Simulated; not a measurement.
C10H12HfO2 (HfCp2(OH)2) (charge +1, doublet)

| atom | x (Å) | y (Å) | z (Å) |
| --- | --- | --- | --- |
| Hf | 0.7218 | -0.0003 | -0.0026 |
| C | -1.4649 | 0.4855 | 1.4392 |
| C | -0.4029 | 1.2508 | 1.9765 |
| C | 0.5550 | 0.3392 | 2.5171 |
| C | 0.0833 | -1.0103 | 2.2811 |
| C | -1.1508 | -0.9252 | 1.6171 |
| H | -2.4037 | 0.8829 | 1.0339 |
| H | -0.3385 | 2.3453 | 2.0058 |
| H | 1.4784 | 0.6103 | 3.0463 |
| H | 0.5967 | -1.9279 | 2.5920 |
| H | -1.7969 | -1.7679 | 1.3411 |
| C | 0.5356 | -0.3459 | -2.5203 |
| C | 0.0725 | 1.0067 | -2.2844 |
| C | -1.1574 | 0.9297 | -1.6114 |
| C | -1.4773 | -0.4788 | -1.4279 |
| C | -0.4227 | -1.2511 | -1.9707 |
| H | 1.4539 | -0.6229 | -3.0552 |
| H | 0.5882 | 1.9209 | -2.6013 |
| H | -1.7969 | 1.7764 | -1.3324 |
| H | -2.4155 | -0.8704 | -1.0155 |
| H | -0.3643 | -2.3460 | -1.9976 |
| O | 1.9402 | 1.4887 | -0.0168 |
| H | 2.6129 | 2.1839 | -0.0261 |
| O | 1.9397 | -1.4899 | 0.0034 |
| H | 2.6136 | -2.1838 | 0.0088 |

Geometry: PBE-D4/def2-SVP; core potentials replace the inner electrons of Hf.

The calculation used UKS PBE0-D4/def2-SVP.

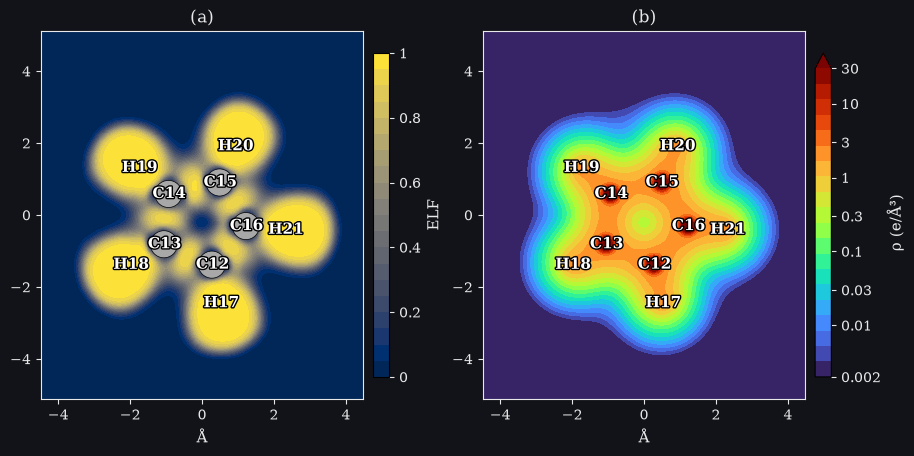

Figure 1. (a) electron localisation function; (b) electron density on the plane of atoms C12, C13 and C14. Grey discs cover the atomic cores in the ELF map.

Question: Interpret the plot.

Answer:
- Atoms in the plane: C and H.
- C–C (1.40 Å): ρ is about 2 e/Å³ halfway; the ELF peaks at about 0.95 between the atoms (a covalent bond).
- C–C (1.45 Å): the density is about 1.9 e/Å³ at the midpoint; the ELF peaks at about 0.95 between the atoms: localised, covalent bonding.

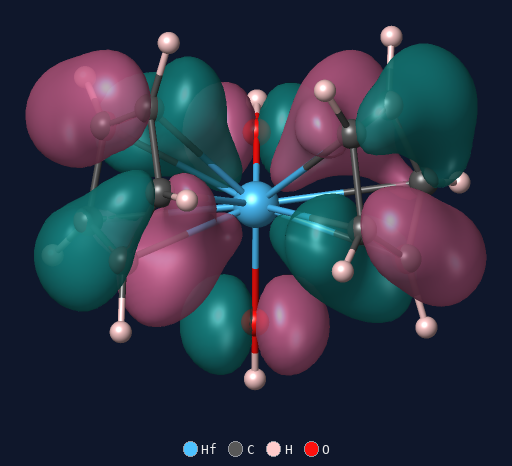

Figure 2. The HOMO−1 (α) at ±0.08 Å⁻³ᐟ² (teal and pink are the two phases), seen from one side.

Question: What is the character of this orbital?

Answer: By Hirshfeld shares it lies mainly on C3 (about 10 %), C16 (about 10 %), O22 (about 10 %), O24 (about 10 %), C13 (about 10 %) and C5 (about 10 %). Its energy is −11.16 eV.

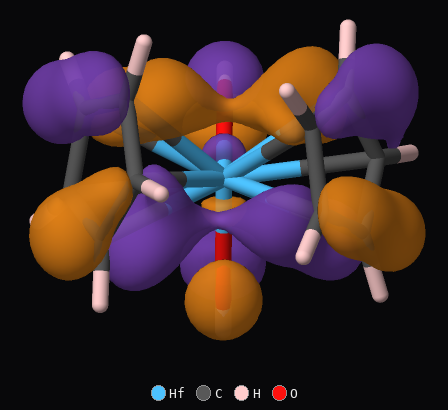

Figure 3. The HOMO−1 (β) at ±0.1 Å⁻³ᐟ² (orange and purple are the two phases), seen from one side.

Question: What is the character of this orbital?

Answer: It lies mainly on C3 (about 10 %), C16 (about 10 %), O22 (about 10 %), O24 (about 10 %), C6 (about 10 %) and C14 (about 10 %). Its energy is −11.44 eV.

Cost: the PBE0-D4/def2-SVP single point behind this (25 atoms in its input) took 8.5 s of wall time on 4 threads of AMD EPYC 9R45. Launch command: `dft run in.yaml --threads 4 --pin off --events-out ev --progress --plain --max-ram 6963MiB`. The host was shared, and the program was a development build.
